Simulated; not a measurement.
**C$_{5}$H$_{5}$BrClF (SMILES F[C@]1(Br)C=C(Cl)CC1): density, localisation and related maps**

| atom | x (Å) | y (Å) | z (Å) |
| --- | --- | --- | --- |
| C | -1.5573 | 2.0296 | 0.5914 |
| C | -2.2199 | 0.7354 | 0.2602 |
| C | -1.3269 | -0.0874 | -0.3097 |
| C | 0.0463 | 0.5177 | -0.4483 |
| C | -0.0520 | 1.7594 | 0.4596 |
| Br | -2.1613 | 3.4403 | -0.7273 |
| Cl | -1.6590 | -1.6684 | -0.9224 |
| F | -1.8902 | 2.5125 | 1.8193 |
| H | -3.2820 | 0.5519 | 0.4172 |
| H | 0.2271 | 0.7895 | -1.5033 |
| H | 0.8435 | -0.1815 | -0.1518 |
| H | 0.2964 | 1.5133 | 1.4757 |
| H | 0.5122 | 2.6292 | 0.1016 |

Geometry: B3LYP/def2-SVP.

The calculation used isolated molecule in a Gaussian basis; Kohn-Sham density functional theory, functional PBE0.

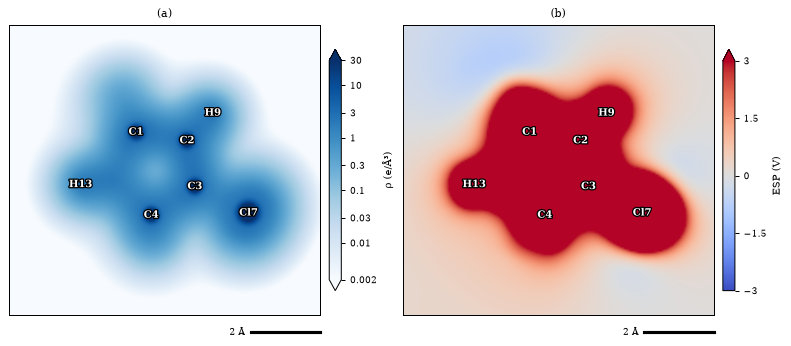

Figure 1. (a) total electron density; (b) electrostatic potential on the plane of atoms C1, C2 and C3.

### What do the fields say about this system?

- The section cuts through C, Cl and H sites.
- C–C (1.34 Å): the density is about 2.3 e/Å³ at the midpoint.
- C–Cl (1.73 Å): the density is about 1.5 e/Å³ at the midpoint.
- C–H (1.09 Å): the density is about 2 e/Å³ at the midpoint.
- C–C (1.49 Å): ρ at the midpoint is about 1.8 e/Å³.
- C–C (1.51 Å): the density is about 1.7 e/Å³ at the midpoint.
- In this plane, outside the dense part of the molecule, the potential is most negative (−0.8 V) near F8, which lies off the plane.

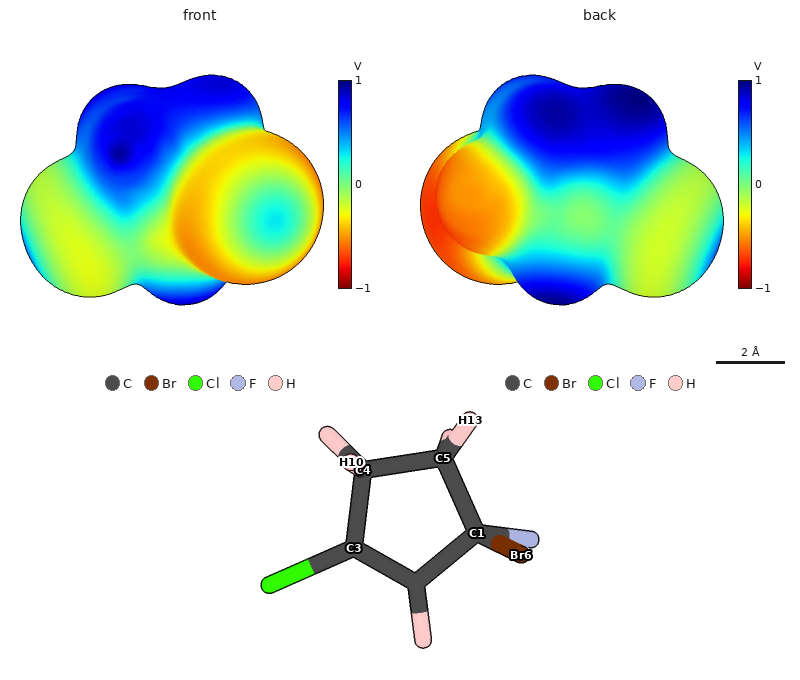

Figure 2. The electrostatic potential painted on the density surface at 0.001 e/bohr³, seen from the front and from behind; the colour scale runs from red (negative) to blue (positive). The bare structure is drawn below in the same view.

### Describe the electrostatic potential map.

The most negative region (about −0.8 V) lies over Br6 and F8, the most positive (about +1.0 V) over H9, H10, H11 and H12. Br6 shows a σ-hole: about +0.3 V at the tip opposite its bond, against about −0.5 V on its flanks. Cl7 shows a σ-hole: about +0.5 V at the tip opposite its bond, against about −0.1 V on its flanks.

### How polar is the molecule by this calculation?

Its dipole moment is 2.28 D.

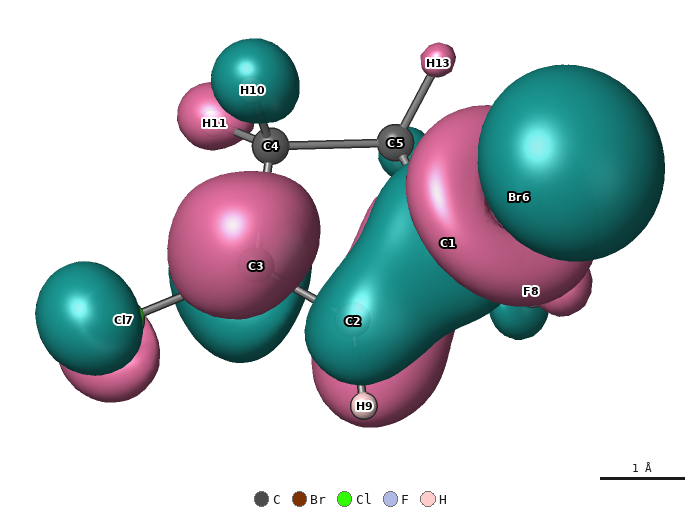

Figure 3. The LUMO at ±0.08 Å⁻³ᐟ² (teal and pink are the two phases), seen at a tilt.

### What is the character of this orbital?

By Hirshfeld shares it lies mainly on Br6 (about 30 %), C3 (about 20 %), C1 (about 15 %), C2 (about 15 %) and Cl7 (about 5 %). Its energy is −1.41 eV.

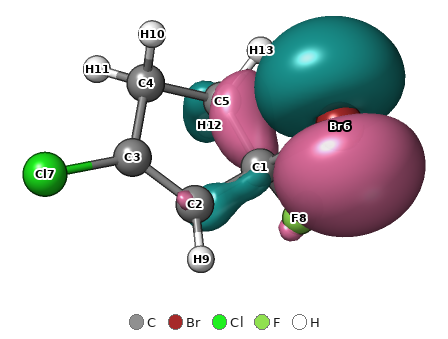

Figure 4. The HOMO−1 at ±0.1 Å⁻³ᐟ² (teal and pink are the two phases), seen at an oblique angle.

### Describe this orbital and give its energy.

By Hirshfeld shares it lies mainly on Br6 (about 85 %); largely a lone pair of Br6. Its energy is −8.23 eV.

The run behind this (13 atoms in its input) took 9 s (wall time) on 4 threads of Arm Neoverse V1. The command was `dft run input.yaml --threads 4 --pin off --max-ram 7830MiB --events-out events.jsonl --progress --plain --runs-dir runs`. The host was shared with other jobs. The program was a development build.
